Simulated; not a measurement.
Single-point calculation of C6H5N3 (charge +1)

System: C6H5N3, charge +1, multiplicity 2.
Method: RPA (PBE)/def2-SVP, UKS.

The geometry was optimised with B3LYP/def2-SVP.

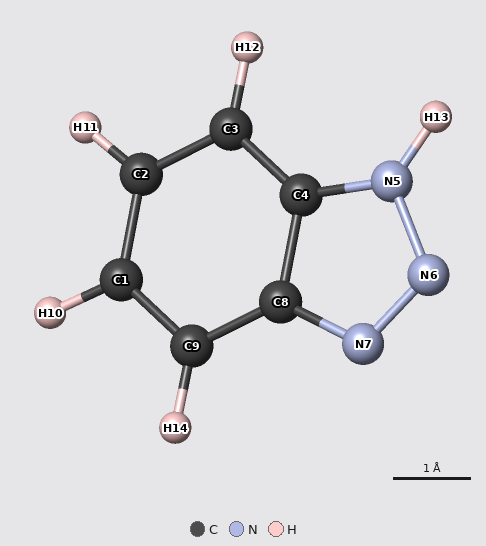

**Figure 1.** The structure as given in the input (ball-and-stick view, seen at a tilt; atoms are numbered from 1 in the order of the input). Bond lengths as drawn: C–C 1.38 to 1.44 Å, C–H 1.09 Å, C–N 1.33 to 1.40 Å, H–N 1.02 Å and N–N 1.26 to 1.42 Å.

**Key numbers**

```csv
quantity,value
outcome,converged
total energy,−394.647778 hartree
SCF energy,−394.801340 hartree
correlation energy,−1.893276 hartree
basis functions,151
⟨S²⟩,0.757
SCF solution under orbital rotations,stable
hardware,"8 threads of Arm Neoverse V2, 24 GiB of memory available, shared host"
wall time,13 s (CPU time 95 s)
peak memory,0.58 GiB
```

**The input**
```yaml
crystal:
  periodic: [false, false, false]
  atoms:
    - {symbol: C, position_ang: [-0.358054, -1.719625, -0.659554]}
    - {symbol: C, position_ang: [0.950508, -1.528251, -0.173195]}
    - {symbol: C, position_ang: [1.354111, -0.301377, 0.345587]}
    - {symbol: C, position_ang: [0.373826, 0.746364, 0.357359]}
    - {symbol: "N", position_ang: [0.374163, 2.013214, 0.757503]}
    - {symbol: "N", position_ang: [-0.894676, 2.610388, 0.533070]}
    - {symbol: "N", position_ang: [-1.648285, 1.748267, 0.015551]}
    - {symbol: C, position_ang: [-0.951324, 0.547612, -0.136729]}
    - {symbol: C, position_ang: [-1.342618, -0.667699, -0.647853]}
    - {symbol: H, position_ang: [-0.641782, -2.696320, -1.060318]}
    - {symbol: H, position_ang: [1.658479, -2.358902, -0.205050]}
    - {symbol: H, position_ang: [2.365918, -0.142291, 0.725159]}
    - {symbol: H, position_ang: [1.113271, 2.580245, 1.177128]}
    - {symbol: H, position_ang: [-2.353567, -0.831607, -1.028669]}
basis:
  gaussian:
    orbitals: def2-SVP
total_charge: 1
magnetization:
  spin_polarized: true
  initial_magnetization: 1
hamiltonian:
  xc: {name: PBE}
correlation:
  method: rpa
  frozen_orbitals: {C: 1, H: 0, "N": 1}
```

Run as:
```bash
dft run molecule.yaml --threads 8 --pin off --max-ram 17400MiB --events-out events.jsonl --progress --plain --runs-dir runs
```

**The program's output**
```
Functional definition: PBE
  name "PBE"
  parameter kappa = 0.804
  parameter beta = 0.06672455060314922
  exchange = pbe_x(kappa = kappa, mu = beta*pi^2/3)
  correlation = pbe_c(beta = beta)
1566 factors; integrals over basis functions are off by at most 1.4e-3 eV
mean field evaluation 1: about -10730.7740 eV, gradient 4.7e1 eV
mean field evaluation 2: about -10730.7336 eV, gradient 4.7e1 eV
mean field evaluation 4: about -10735.1305 eV, gradient 4.2e1 eV
mean field evaluation 8: about -10743.0613 eV, gradient 2.5e0 eV
mean field evaluation 16: about -10743.0917 eV, gradient 8.9e-3 eV
mean field evaluation 32: about -10743.0917 eV, gradient 4.5e-8 eV
mean field evaluation 64: about -10743.0906 eV, gradient 8.8e-2 eV
mean field evaluation 96: about -10743.0917 eV, gradient 2.3e-2 eV
mean field -10743.09171250 eV, -394.8013385051 hartree, gradient 7.0e-9 eV, S^2 0.757017; 8 other end points of the search recorded, 0 dependent functions left out
9 core orbitals not correlated: weight in the atoms' cores, before any rotation towards them, 1.000 or more for the frozen orbitals, at most 0.000 for the correlated occupied ones
reference -10687.39446408 eV, -392.7545023788 hartree; 22, 21 occupied and 120, 121 virtual orbitals, 1566 factors
Total energy: -10738.91311728 eV, -394.6477779633 hartree
```
